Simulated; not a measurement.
```xyz
9

B     0.4647   -1.3569   -1.2531
B     0.7670    0.2942   -0.9622
F     1.5971    1.0059   -1.7167
Al   -0.2382    1.2767    0.7001
O    -1.2668    0.3201    1.6309
Cl   -0.0310    3.3152    1.2343
H    -0.4540   -1.7127   -1.9430
H     1.1046   -2.2156   -0.7059
H    -1.8062    0.4940    2.3826
```

Method: UHF/def2-SVP.

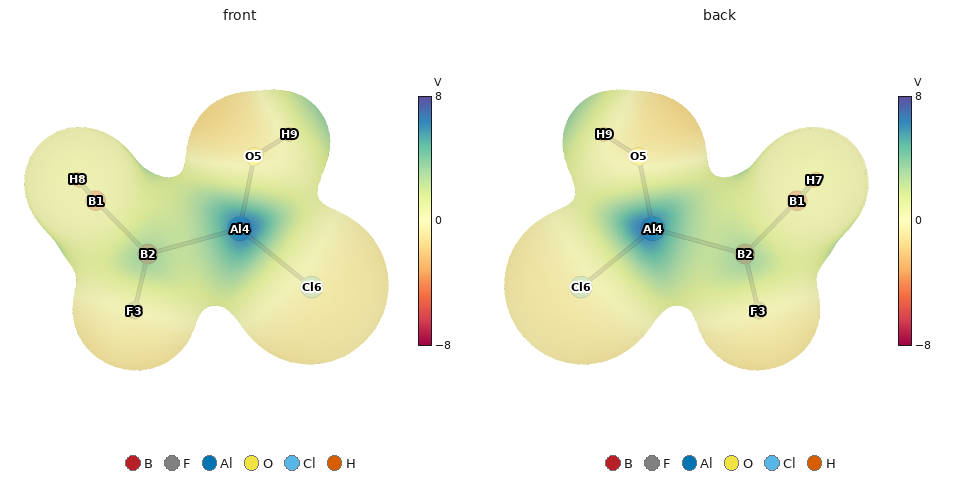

AlB₂ClFH₃O. The molecular electrostatic potential painted on the density surface at 0.004 e/bohr³, seen from the front and from behind; the colour scale runs from red (negative) to blue (positive).

**Which sites attract a positive test charge, and which a negative one?**

A positive charge is drawn to the negative regions and a negative charge to the positive ones. The most negative region (about −1.5 V) lies over O5, the most positive (about +6.4 V) over Al4. O5 is a likely acceptor of a hydrogen bond.

The run behind this (9 atoms in its input) took 76 s of wall time on 2 threads of Arm Neoverse V2, with a peak memory of 0.39 GiB. The host was shared with other jobs. The program was a development build.
